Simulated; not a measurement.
# HBr (singlet): trial inputs and their diagnosis at distance Br1–H2 = 1.310 Å

1 input is run for HBr (singlet) as typed; the log has to tell whether the result can be used and what must change.

Program: an electronic-structure code, Gaussian basis. Level of theory: the settings change from run to run. These are calculated values, not measurements.

16 further runs of the same task are left out: 13 that didn't finish, 3 set aside as unsound or not needed.

### Step 1. The system

The geometry derives from a PBE0/def2-TZVP stationary point (not a proven minimum). One bond is set to the value named and the two fragments are kept rigid. No spin-orbit coupling is included. The filled d shell of Br may be among the frozen orbitals whatever the setting's name suggests; the logs give the count.

2 atoms, charge 0, spin multiplicity 1.

Atoms are counted from 1 here; the program's logs count them from 0.

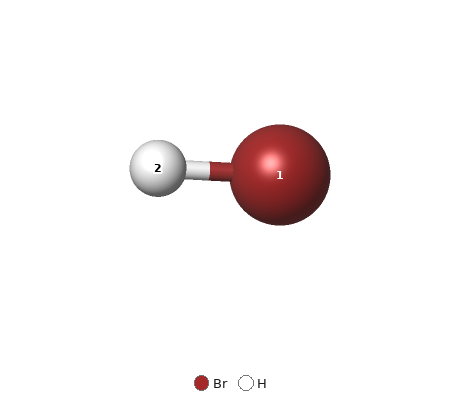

The structure; bromine red, hydrogen white; atoms are numbered from 1 in the order of the file.

Geometry (Å):

| atom | x (Å) | y (Å) | z (Å) |
| --- | --- | --- | --- |
| Br1 | 0.00000 | 0.00000 | 0.00000 |
| H2 | 0.00000 | 0.00000 | 1.31000 |

### Step 2. Try 1

Contents of in.yaml:

```yaml
crystal:
  periodic: [false, false, false]
  atoms:
    - {symbol: Br, position_ang: [0.000000, 0.000000, 0.000000]}
    - {symbol: H, position_ang: [0.000000, 0.000000, 1.310000]}
basis:
  gaussian: {orbitals: cc-pVDZ}
magnetization: {spin_polarized: false}
correlation: {method: sc_nevpt2, electrons: outside_noble_gas}
output: {forces: true}
```

On the command line:

```bash
$ dft run in.yaml --threads 1 --pin off --events-out ev --progress --plain --max-ram 2393MiB
```

Log:

```text
Error: this correlation method needs an active space: name one as the reference
```

Wall time 0.03 s (1 thread of Arm Neoverse V1, shared host).

**Diagnosis.** The run was refused. This method needs an active space and has none. To mend it, add an active_space block.

### Step 3. Summary

| try | level | ended | cause | time |
| --- | --- | --- | --- | --- |
| 1 | 'sc_nevpt2'/cc-pVDZ | refused | this method needs an active space and has none | 0.03 s |

1 refused.
